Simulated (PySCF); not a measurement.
System: CH12Si4 (C(SiH3)4).

Input file:

```
{"job": {"kind": "nmr", "xc": "PBE0", "basis": "pcSseg-1"}, "charge": 0, "multiplicity": 1}
C     -0.002035    -0.002727     0.002148
Si     0.346736     1.175067     1.440455
Si     1.589215    -0.911641    -0.466115
Si    -1.321383    -1.254882     0.522643
Si    -0.622041     0.988632    -1.483980
H      0.813450     0.406974     2.635860
H      1.406105     2.158673     1.057204
H     -0.894623     1.924274     1.806958
H      1.337591    -1.841000    -1.609712
H      2.642343     0.070988    -0.868636
H      2.090020    -1.706542     0.697544
H     -0.846578    -2.044089     1.700889
H     -2.583760    -0.545040     0.896131
H     -1.610906    -2.198091    -0.601222
H     -1.891182     1.699735    -1.136965
H     -0.882197     0.078145    -2.641110
H      0.400714     2.000914    -1.891841
```

Run with:

```sh
OMP_NUM_THREADS=1 python probes_run.py task.json out
```

Geometry: PBE0-D3(BJ)/def2-SVP.

Theory: PBE0/pcSseg-1, SCF density, gas phase, non-relativistic (PySCF).

Question: What will maps of the electron density and electron localisation function show?

Answer: C–Si (1.89 Å): ρ is about 0.87 e/Å³ halfway; the ELF peaks at about 0.95 between the atoms, as expected for a shared electron pair.
Si–H (1.50 Å): ρ is about 0.77 e/Å³ halfway; the ELF climbs to about 1 towards the hydrogen, as it does in any bond to H.

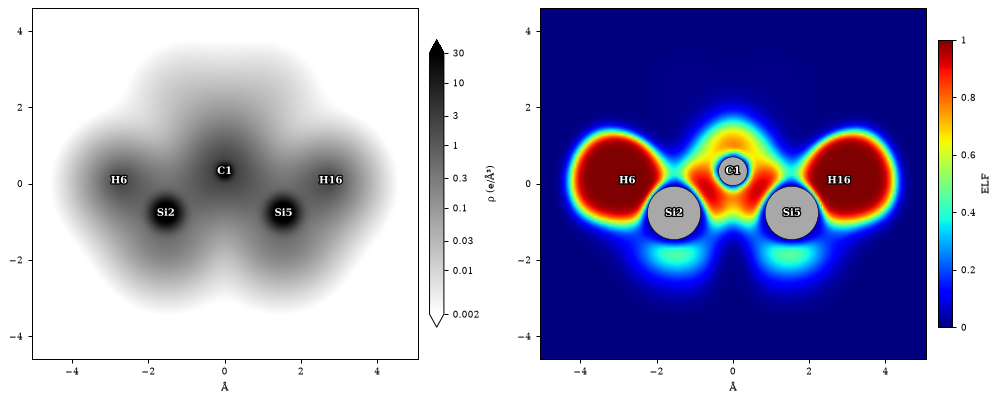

Computed electron density and electron localisation function on the plane of atoms C1, Si2 and H6, in this order. Grey discs cover the atomic cores in the ELF map. 

Run time: the PBE0/pcSseg-1 NMR shielding run behind this (17 atoms in its input) needed 69 s (wall time) on one thread of AMD EPYC, with a peak memory of 1.1 GiB. The host was shared with other jobs.
